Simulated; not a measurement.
## Run report: CH5Ga, nudged elastic band

CH5Ga, computed with RKS PBE0/def2-SVP.

It belongs to a series of runs on one base structure; here: band between the two ends. Figures and captions count atoms from 1; the log counts them from 0 in places.

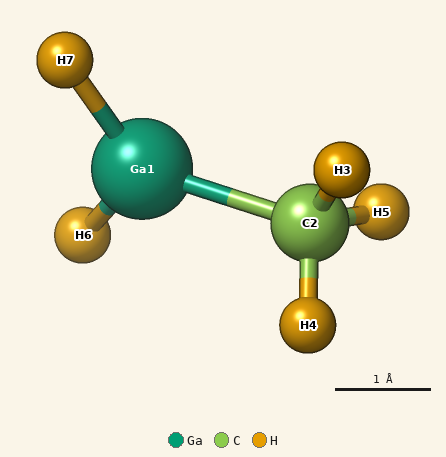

Fig. 1: The structure as given in the input (ball-and-stick view, seen at a tilt; atoms are numbered from 1 in the order of the input). Sticks mark near contacts.

**Input file**
```yaml
crystal:
  periodic: [false, false, false]
  atoms:
    - { symbol: Ga, position_ang: [0.565465, 0.041729, 0.000268] }
    - { symbol: C, position_ang: [1.093643, -0.039157, 1.893309] }
    - { symbol: H, position_ang: [0.243248, -0.198998, 2.570913] }
    - { symbol: H, position_ang: [1.822022, -0.852639, 2.044541] }
    - { symbol: H, position_ang: [1.603024, 0.894994, 2.181101] }
    - { symbol: H, position_ang: [1.666148, 0.273491, -1.10464] }
    - { symbol: H, position_ang: [-0.936149, -0.11942, -0.447792] }
basis:
  gaussian: { orbitals: def2-SVP }
hamiltonian:
  xc: pbe0
neb:
  order_check: false
  images: 5
  f_tol: 0.05
  max_iterations: 60
  final_atoms:
    - { symbol: Ga, position_ang: [-0.4099571, 0.48189714, -1.16977927] }
    - { symbol: C, position_ang: [1.59282204, -0.04838192, 1.67926557] }
    - { symbol: H, position_ang: [0.5298442, -0.29387159, 1.53156973] }
    - { symbol: H, position_ang: [2.04313952, -0.80470436, 2.33660083] }
    - { symbol: H, position_ang: [1.67879244, 0.94274247, 2.14525357] }
    - { symbol: H, position_ang: [2.12831956, -0.04445966, 0.71918435] }
    - { symbol: H, position_ang: [-1.50555965, -0.23322208, -0.10439478] }
  initial_path:
    images:
      - { positions_ang: [[0.565465, 0.041729, 0.000268], [1.093643, -0.039157, 1.893309], [0.243248, -0.198998, 2.570913], [1.822022, -0.852639, 2.044541], [1.603024, 0.894994, 2.181101], [1.666148, 0.273491, -1.10464], [-0.936149, -0.11942, -0.447792]] }
      - { positions_ang: [[0.38032827, 0.03572602, -0.00254622], [1.19829282, -0.03108158, 1.81703374], [0.29607547, -0.23964151, 2.3874111], [1.9364275, -0.81462372, 2.04007], [1.61699268, 0.9291036, 2.1384756], [1.70063173, 0.18406635, -0.67549697], [-1.07134748, -0.06354918, -0.56724725]] }
      - { positions_ang: [[0.19519154, 0.02972305, -0.00536043], [1.30294264, -0.02300615, 1.74075848], [0.34890295, -0.28028501, 2.2039092], [2.050833, -0.77660843, 2.035599], [1.63096136, 0.9632132, 2.0958502], [1.73511547, 0.09464171, -0.24635395], [-1.20654596, -0.00767835, -0.6867025]] }
      - { positions_ang: [[0.01005482, 0.02372007, -0.00817465], [1.40759246, -0.01493073, 1.66448322], [0.40173042, -0.32092852, 2.0204073], [2.16523851, -0.73859315, 2.031128], [1.64493004, 0.99732279, 2.0532248], [1.7695992, 0.00521706, 0.18278908], [-1.34174444, 0.04819247, -0.80615775]] }
      - { positions_ang: [[-0.12994916, 0.17644576, -0.39537619], [1.46933565, -0.02608113, 1.66941067], [0.44443501, -0.31190954, 1.85746144], [2.12453884, -0.76063022, 2.13295228], [1.6562175, 0.97912935, 2.08390106], [1.88917266, -0.01134185, 0.3615875], [-1.39634951, -0.04561238, -0.57223676]] }
      - { positions_ang: [[-0.26995313, 0.32917145, -0.78257773], [1.53107885, -0.03723153, 1.67433812], [0.4871396, -0.30289057, 1.69451558], [2.08383918, -0.78266729, 2.23477655], [1.66750497, 0.96093591, 2.11457732], [2.00874611, -0.02790076, 0.54038593], [-1.45095458, -0.13941723, -0.33831577]] }
      - { positions_ang: [[-0.4099571, 0.48189714, -1.16977927], [1.59282204, -0.04838192, 1.67926557], [0.5298442, -0.29387159, 1.53156973], [2.04313952, -0.80470436, 2.33660083], [1.67879244, 0.94274247, 2.14525357], [2.12831956, -0.04445966, 0.71918435], [-1.50555965, -0.23322208, -0.10439478]] }
```

Launched with:
```bash
dft run input.yaml --threads 1 --pin off --max-ram 2048MiB --backend cpu --events-out ev --progress --plain --runs-dir out
```

**Log**
```
Engine: dft, x86_64-unknown-linux-gnu
Functional definition: PBE0
  parameter a = 0.25
  parameter kappa = 0.804
  parameter beta = 0.06672455060314922
  exchange = (1 - a)*pbe_x(kappa = kappa, mu = beta*pi^2/3) + a*exact_x
  correlation = pbe_c(beta = beta)
778 factors; integrals over basis functions are off by at most 3.4e-4 eV
mean field evaluation 1: about -53475.3553 eV, gradient 4.6e1 eV
mean field evaluation 2: about -53472.6827 eV, gradient 5.5e1 eV
mean field evaluation 4: about -53480.1616 eV, gradient 9.3e-1 eV
mean field evaluation 8: about -53480.1666 eV, gradient 7.9e-3 eV
mean field -53480.16664180 eV, -1965.3598739271 hartree, gradient 6.3e-5 eV, S^2 0.000000; 0 other end points of the search recorded, 0 dependent functions left out
the calculation of the forces begins
reference -53480.16666902 eV, -1965.3598749275 hartree; 21, 21 occupied and 50, 50 virtual orbitals, 778 factors
777 factors; integrals over basis functions are off by at most 1.1e-3 eV
mean field evaluation 16: about -53479.6611 eV, gradient 9.3e-1 eV
mean field -53479.64339091 eV, -1965.3406448118 hartree, gradient 4.1e-5 eV, S^2 0.000000; 0 other end points of the search recorded, 0 dependent functions left out
[... from here on the field's lines of each further geometry are left out, up to the last ...]
NEB iter   1: max|band force component| = 8.212e0 eV/Å  barrier→ = 5.3331 eV  barrier← = 4.8098 eV  Δτ_max = 0.2000 Å  (218 SCF iters)
NEB iter   2: max|band force component| = 3.850e0 eV/Å  barrier→ = 3.9052 eV  barrier← = 3.3819 eV  Δτ_max = 0.1928 Å  (151 SCF iters)
NEB iter   3: max|band force component| = 1.314e0 eV/Å  barrier→ = 3.1739 eV  barrier← = 2.6506 eV  Δτ_max = 0.2000 Å  (143 SCF iters)
NEB iter   4: max|band force component| = 7.662e-1 eV/Å  barrier→ = 2.9939 eV  barrier← = 2.4707 eV  Δτ_max = 0.2000 Å  (137 SCF iters)
NEB iter   5: max|band force component| = 5.070e-1 eV/Å  barrier→ = 2.7782 eV  barrier← = 2.2549 eV  Δτ_max = 0.1579 Å  (135 SCF iters)
NEB iter   6: max|band force component| = 1.259e0 eV/Å  barrier→ = 2.6556 eV  barrier← = 2.1323 eV  CI = image 3  Δτ_max = 0.1974 Å  (134 SCF iters)
NEB iter   7: max|band force component| = 6.962e-1 eV/Å  barrier→ = 2.7903 eV  barrier← = 2.2671 eV  CI = image 3  Δτ_max = 0.1095 Å  (137 SCF iters)
NEB iter   8: max|band force component| = 1.690e-1 eV/Å  barrier→ = 2.8088 eV  barrier← = 2.2856 eV  CI = image 3  Δτ_max = 0.0882 Å  (138 SCF iters)
NEB iter   9: max|band force component| = 1.883e-1 eV/Å  barrier→ = 2.7943 eV  barrier← = 2.2710 eV  CI = image 3  Δτ_max = 0.0440 Å  (121 SCF iters)
NEB iter  10: max|band force component| = 9.301e-2 eV/Å  barrier→ = 2.7882 eV  barrier← = 2.2650 eV  CI = image 3  Δτ_max = 0.0881 Å  (122 SCF iters)
NEB iter  11: max|band force component| = 1.135e-1 eV/Å  barrier→ = 2.7797 eV  barrier← = 2.2565 eV  CI = image 3  Δτ_max = 0.0440 Å  (126 SCF iters)
NEB iter  12: max|band force component| = 1.064e-1 eV/Å  barrier→ = 2.7771 eV  barrier← = 2.2538 eV  CI = image 3  Δτ_max = 0.0441 Å  (121 SCF iters)
NEB iter  13: max|band force component| = 1.239e-1 eV/Å  barrier→ = 2.7750 eV  barrier← = 2.2518 eV  CI = image 3  Δτ_max = 0.0440 Å  (121 SCF iters)
NEB iter  14: max|band force component| = 1.016e-1 eV/Å  barrier→ = 2.7740 eV  barrier← = 2.2507 eV  CI = image 3  Δτ_max = 0.0771 Å  (117 SCF iters)
NEB iter  15: max|band force component| = 7.562e-2 eV/Å  barrier→ = 2.7736 eV  barrier← = 2.2503 eV  CI = image 3  Δτ_max = 0.0173 Å  (123 SCF iters)
NEB iter  16: max|band force component| = 7.145e-2 eV/Å  barrier→ = 2.7734 eV  barrier← = 2.2502 eV  CI = image 3  Δτ_max = 0.0073 Å  (110 SCF iters)
the calculation of the forces begins
reference -53479.63619665 eV, -1965.3403804276 hartree; 21, 21 occupied and 50, 50 virtual orbitals, 779 factors
778 factors; integrals over basis functions are off by at most 7.4e-4 eV
mean field -53477.39323167 eV, -1965.2579529850 hartree, gradient 2.7e-5 eV, S^2 0.000000; 1 other end points of the search recorded, 0 dependent functions left out
the calculation of the forces begins
reference -53477.39325681 eV, -1965.2579539086 hartree; 21, 21 occupied and 50, 50 virtual orbitals, 778 factors
NEB iter  17: max|band force component| = 3.156e-2 eV/Å  barrier→ = 2.7734 eV  barrier← = 2.2502 eV  CI = image 3  Δτ_max = 0.0000 Å  (223 SCF iters)
```

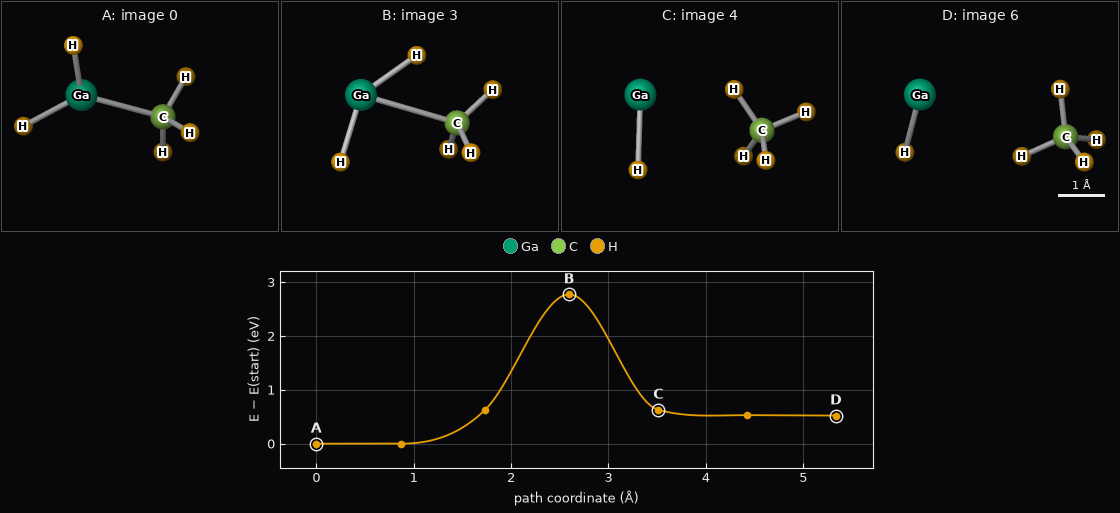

Fig. 2: Images of the last band (counted from 0; ball-and-stick, seen at a tilt) above the energy along the path; the line is a cubic interpolation that uses the forces. The highest image is number 3, 2.773 eV above the start and 2.250 eV above the end (the climbing image); the end lies 0.523 eV above the start. The path is 5.34 Å long. The band converged in 17 iterations.

```
Total energy: -53477.39325681 eV, -1965.2579539086 hartree
Atom 0 at     0.397189    -0.061518    -0.515193 Å, force    -0.001593     0.002229    -0.003364 eV/Å
Atom 1 at     1.178256    -0.017816     1.653250 Å, force     0.005266     0.003431    -0.003093 eV/Å
Atom 2 at     0.446405    -0.653006     2.176663 Å, force     0.000207    -0.001090     0.002284 eV/Å
Atom 3 at     2.196335    -0.339479     1.913097 Å, force    -0.001510    -0.003784     0.000084 eV/Å
Atom 4 at     1.044487     1.039153     1.932323 Å, force    -0.001903     0.000005    -0.001430 eV/Å
Atom 5 at     1.780185    -0.473967     0.050482 Å, force    -0.002866     0.001470     0.004989 eV/Å
Atom 6 at    -0.985456     0.506633    -0.072921 Å, force     0.002400    -0.002260     0.000530 eV/Å
Dipole moment:    -0.023236     0.025577     0.114400 e Å
this run last wrote the band of iteration 17 to [file]
```

**The last band as extended XYZ (Å, eV, eV/Å)**
```
7
Properties=species:S:1:pos:R:3:forces:R:3 image=0 energy=-53480.16664
Ga    0.5655    0.0417    0.0003    0.0049   0.0022  -0.0077
C     1.0936   -0.0392    1.8933   -0.0173  -0.0036  -0.0040
H     0.2432   -0.1990    2.5709    0.0004   0.0000   0.0029
H     1.8220   -0.8526    2.0445    0.0083  -0.0062   0.0024
H     1.6030    0.8950    2.1811    0.0071   0.0089   0.0040
H     1.6661    0.2735   -1.1046    0.0022  -0.0001   0.0002
H    -0.9361   -0.1194   -0.4478   -0.0057  -0.0013   0.0023
7
Properties=species:S:1:pos:R:3:forces:R:3 image=1 energy=-53480.16671
Ga    0.5865    0.0086   -0.0071   -0.0013   0.0001   0.0005
C     1.1081   -0.0368    1.8893    0.0003   0.0014  -0.0015
H     0.3311   -0.5043    2.5131   -0.0001  -0.0004   0.0001
H     2.0644   -0.5547    2.0520   -0.0002  -0.0005  -0.0001
H     1.2260    1.0009    2.2477   -0.0002  -0.0003  -0.0002
H     1.6585   -0.1727   -1.1480    0.0003   0.0000   0.0006
H    -0.9171    0.2591   -0.4091    0.0012  -0.0002   0.0006
7
Properties=species:S:1:pos:R:3:forces:R:3 image=2 energy=-53479.54094
Ga    0.4958   -0.0055   -0.0938    0.2563   0.0432   1.0664
C     1.1019    0.0088    1.7673   -0.1928   0.0798   0.2588
H     0.4485   -0.6704    2.3304   -0.0575   0.0908   0.4398
H     2.1487   -0.3173    1.8756   -0.1479   0.0494  -0.0541
H     0.9950    1.0343    2.1429   -0.0655   0.0588   0.4539
H     1.8465   -0.5101   -0.6034    0.1398  -0.2320  -1.5876
H    -0.9790    0.4603   -0.2814    0.0676  -0.0900  -0.5771
7
Properties=species:S:1:pos:R:3:forces:R:3 image=3 energy=-53477.39323
Ga    0.3972   -0.0615   -0.5152   -0.0016   0.0022  -0.0034
C     1.1783   -0.0178    1.6533    0.0053   0.0034  -0.0031
H     0.4464   -0.6530    2.1767    0.0002  -0.0011   0.0023
H     2.1963   -0.3395    1.9131   -0.0015  -0.0038   0.0001
H     1.0445    1.0392    1.9323   -0.0019   0.0000  -0.0014
H     1.7802   -0.4740    0.0505   -0.0029   0.0015   0.0050
H    -0.9855    0.5066   -0.0729    0.0024  -0.0023   0.0005
7
Properties=species:S:1:pos:R:3:forces:R:3 image=4 energy=-53479.53682
Ga    0.1434    0.0230   -1.0234   -0.1861   0.0204  -0.3914
C     1.3772   -0.1052    1.6309    0.1453  -0.0495  -0.0094
H     0.5643   -0.7474    1.9978    0.0709  -0.0264  -0.1170
H     2.3142   -0.3538    2.1397    0.0784  -0.0081   0.1937
H     1.1110    0.9442    1.8195    0.0648  -0.0439  -0.1230
H     1.6017   -0.2934    0.5506   -0.1374   0.0915   0.4040
H    -1.0545    0.5326    0.0225   -0.0359   0.0159   0.0431
7
Properties=species:S:1:pos:R:3:forces:R:3 image=5 energy=-53479.63617
Ga   -0.2474    0.2643   -1.2954   -0.0033   0.0003  -0.0030
C     1.5435   -0.1017    1.7065    0.0025   0.0001  -0.0002
H     0.6037   -0.6582    1.8202   -0.0001   0.0009  -0.0008
H     2.3272   -0.5737    2.3137   -0.0004  -0.0017   0.0028
H     1.3944    0.9344    2.0381    0.0024   0.0003   0.0014
H     1.8662   -0.1082    0.6539    0.0024   0.0010   0.0017
H    -1.4302    0.2431   -0.0993   -0.0035  -0.0009  -0.0019
7
Properties=species:S:1:pos:R:3:forces:R:3 image=6 energy=-53479.64339
Ga   -0.4100    0.4819   -1.1698   -0.0157  -0.0077   0.0143
C     1.5928   -0.0484    1.6793    0.0037   0.0064   0.0059
H     0.5298   -0.2939    1.5316    0.0176  -0.0001  -0.0006
H     2.0431   -0.8047    2.3366   -0.0121   0.0121  -0.0032
H     1.6788    0.9427    2.1453    0.0003  -0.0165  -0.0027
H     2.1283   -0.0445    0.7192   -0.0094  -0.0021   0.0007
H    -1.5056   -0.2332   -0.1044    0.0157   0.0080  -0.0144
```

**Results in brief**

```tsv
quantity	value
outcome	converged
highest image above the start	2.773 eV
highest image above the end	2.250 eV
hardware	1 thread of Intel Xeon (Granite Rapids), 32 GiB of memory available, shared host
wall time	1.8 min
peak memory	0.15 GiB
```

**Remarks**

Whether the highest image is a saddle point, and of what order, was not checked.
